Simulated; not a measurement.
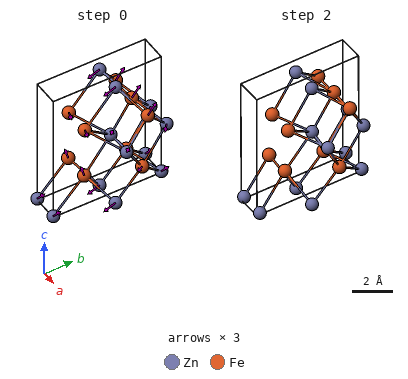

The structure of solid ZnFe (built on the rock salt_225 type) (coarse preliminary run) before (left) and after (right) a relaxation, at one scale. The purple arrows give the displacements (the part carried along by the change of the cell is left out), magnified 3 times.

The picture is a ball-and-stick view of the cell of the calculation, reduced to other axes, repeated 2 × 1 × 1 with one cell outlined, seen slightly off an axis. Lengths and directions refer to the drawn axes.

Method: DFT PBE, scalar-relativistic, plane waves, PAW.

Input file:
```yaml
crystal:
  lattice:
    - [0.0170520217, 2.4781222031, 2.5098998145]
    - [5.0210507495, 2.5080799766, -2.5057535446]
    - [-4.9520665049, 2.4049916887, -2.4708733434]
  atoms:
    - { symbol: Zn, position: [-0.0250127255, 0.5041443671, 0.464150585] }
    - { symbol: Zn, position: [0.4667176282, 0.9993932853, 0.4913884792] }
    - { symbol: Zn, position: [0.4814674733, 0.5019680433, 0.0210659208] }
    - { symbol: Zn, position: [0.0448502655, 0.0187295252, 0.0045923453] }
    - { symbol: Fe, position: [0.0322138919, 0.2571250632, 0.7169853398], spin: 2.77 }
    - { symbol: Fe, position: [0.5164957667, 0.748085887, 0.7830634066], spin: 2.77 }
    - { symbol: Fe, position: [0.4842571798, 0.2214198939, 0.2473437929], spin: 2.77 }
    - { symbol: Fe, position: [-0.0009894799, 0.749133935, 0.2714101305], spin: 2.77 }
basis:
  ecutwfc: 420
kpoints:
  mp_grid: { grid: [8, 4, 4] }
hamiltonian:
  xc: pbe
scf:
  occupations: { method: gaussian, width: 0.1 }
output:
  forces: true
  stress: true
  eigenvalues: true
  populations: true
magnetization:
  spin_polarized: true
relax:
  adjacent_minimum: "off"
  f_tol: 0.015
  max_steps: 120
  cell: { stress_tol: 0.15 }
```

Launched with:
```bash
dft run input.yaml --threads 1 --pin off --max-ram 2560MiB --backend cpu --events-out ev --progress --plain --runs-dir out
```

> What changed between the two?

The run was cut off at its time limit before the relaxation converged, so the last structure is only a point on the way. The largest moves relative to the cell, 0.28 Å, are those of Zn2 and Fe8. Fe8 goes along [0 1 1]. By element the largest moves are Fe 0.28 Å, Zn 0.28 Å. The volume changes by −7.5 %, with a 3.527 → 3.439 Å (−2.5 %), b 6.034 → 5.708 Å (−5.4 %), c 6.147 → 6.194 Å (+0.8 %), α 70.1° → 69.4°, β 90.0° → 88.3°, γ 89.1° → 88.1°. Some distances before and after: Zn3–Fe5 2.762 → 2.458 Å, Zn1–Fe6 2.743 → 2.494 Å, Zn2–Fe6 2.713 → 2.500 Å, Zn4–Fe8 2.682 → 2.480 Å. Among the angles between lasting bonds that change: Fe5–Zn2–Fe6 89.9° → 107.7°, Fe5–Zn2–Fe8 175.3° → 159.0°, Fe5–Zn3–Fe8 174.1° → 158.1°. The space group stays P1 (No. 1). The energy falls by 1.517 eV per cell of the calculation in 2 geometry steps. Largest force component: 2.4 eV/Å at the start, 1.4 eV/Å at the end. Pressure: 0.01 GPa at the start and 1.36 GPa at the end.

Cost: the PBE cell relaxation behind this (8 atoms in its input) was stopped at its time limit after 12 min of wall time on one thread of Intel Xeon Platinum 8375C (Ice Lake), with a peak memory of 1.1 GiB. The host was shared, and the program was a development build.
